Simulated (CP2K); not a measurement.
# MnN2H4 (Mn(NH2)2), step by step, part 2 of 2

CP2K 2026.2. Earlier steps stand in the parts before.

## 3. The harmonic vibrations at PM6 (run 2)

Contents of qs.inp:

```
&FORCE_EVAL
 METHOD Quickstep
 &DFT
  CHARGE 0
  MULTIPLICITY 6
  UKS T
  # Quickstep
  &QS
   METHOD PM6
   EPS_DEFAULT 1.0E-10
   &SE
    &COULOMB
     CUTOFF [angstrom] 50
     RC_RANGE [angstrom] 0
    &END COULOMB
    &EXCHANGE
     CUTOFF [angstrom] 50
     RC_RANGE [angstrom] 0
    &END EXCHANGE
   &END SE
  &END QS
  &POISSON
   PERIODIC NONE
   POISSON_SOLVER ANALYTIC
  &END POISSON
  &SCF
   SCF_GUESS ATOMIC
   EPS_SCF 1.0E-08
   MAX_SCF 100
   &DIAGONALIZATION
    ALGORITHM STANDARD
   &END DIAGONALIZATION
   &MIXING
    METHOD DIRECT_P_MIXING
    ALPHA 0.4
   &END MIXING
  &END SCF
  # extra output
  &PRINT
   &MOMENTS
    PERIODIC F
    REFERENCE COM
    MAX_MOMENT 1
   &END MOMENTS
   &MULLIKEN OFF
   &END MULLIKEN
   &HIRSHFELD OFF
   &END HIRSHFELD
  &END PRINT
 &END DFT
 &SUBSYS
  # vacuum box
  &CELL
   ABC [angstrom] 9.5 9.6 12.8
   PERIODIC NONE
  &END CELL
  &COORD
   Mn     5.124256     4.341912     6.402008
   N      5.331078     4.643422     8.204129
   H      5.134918     5.584550     8.518132
   H      4.830226     4.015450     8.819196
   N      4.711538     4.405286     4.611172
   H      5.492954     4.530090     3.980805
   H      4.007046     5.081325     4.346624
  &END COORD
 &END SUBSYS
&END FORCE_EVAL

&VIBRATIONAL_ANALYSIS
 DX 0.01
 INTENSITIES T
 NPROC_REP 1
 # extra output
 &PRINT
  &PROGRAM_RUN_INFO ON
  &END PROGRAM_RUN_INFO
 &END PRINT
&END VIBRATIONAL_ANALYSIS

&GLOBAL
 PROJECT_NAME qs
 RUN_TYPE VIBRATIONAL_ANALYSIS
 PRINT_LEVEL LOW
&END GLOBAL
```

Launch:

```console
$ OMP_NUM_THREADS=1 cp2k.psmp -i qs.inp > qs.out 2>&1
```

Output, shortened:

```text
CP2K| version string:                                       CP2K version 2026.2
[...]
 GLOBAL| Method name                                                        CP2K
[...]
 GLOBAL| Run type                                           VIBRATIONAL_ANALYSIS
[...]
                             - Atoms:                                          7
[...]
                             - Spherical basis functions:                     21
[...]
  Dipole moment [Debye]
    X=   -0.00079201 Y=   -0.00361442 Z=   -0.00775142     Total=     0.00858928
 VIB|
[...]
 VIB|Frequency (cm^-1)  8.2240535951E+01    1.0663490295E+02    1.7095763068E+02
 VIB|IR int (KM/Mole)   2.8429125217E+01    5.7982813695E+00    5.6685008484E+01
[...]
 VIB|Frequency (cm^-1)  1.5973129636E+03    1.6009689953E+03    2.8179471210E+03
 VIB|IR int (KM/Mole)   1.5066615887E+01    6.7949346506E+00    3.5092427492E+01
[...]
 VIB|Frequency (cm^-1)  2.8185490725E+03    2.8640539660E+03    2.8648671745E+03
 VIB|IR int (KM/Mole)   3.8140655896E+01    6.6426492765E+01    2.4722368742E+01
[...]
```

Run time: 4.5 s. Hardware: 1 thread of Arm Neoverse N1, shared host; peak memory 0.14 GiB.

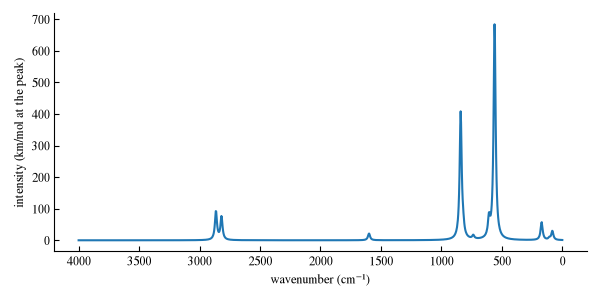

Harmonic infrared spectrum, unscaled, lines broadened by 10 cm⁻¹.

## 4. What came out

What follows sums up all 2 parts.

```
                               quantity          value
    run 1, PM6: total energy at the end   -22.46871 Eh
              run 1, PM6: dipole moment         1.57 D
          run 1, PM6: heat of formation  24.5 kcal/mol
 run 2, PM6: lowest harmonic wavenumber        82 cm⁻¹
run 2, PM6: highest harmonic wavenumber      2865 cm⁻¹
          run 2, PM6: zero-point energy   115.6 kJ/mol
```

What this shows: The optimisation (run 1, PM6) took 53 steps. All 15 modes (run 2, PM6) are real, so the shape is a minimum at this level.
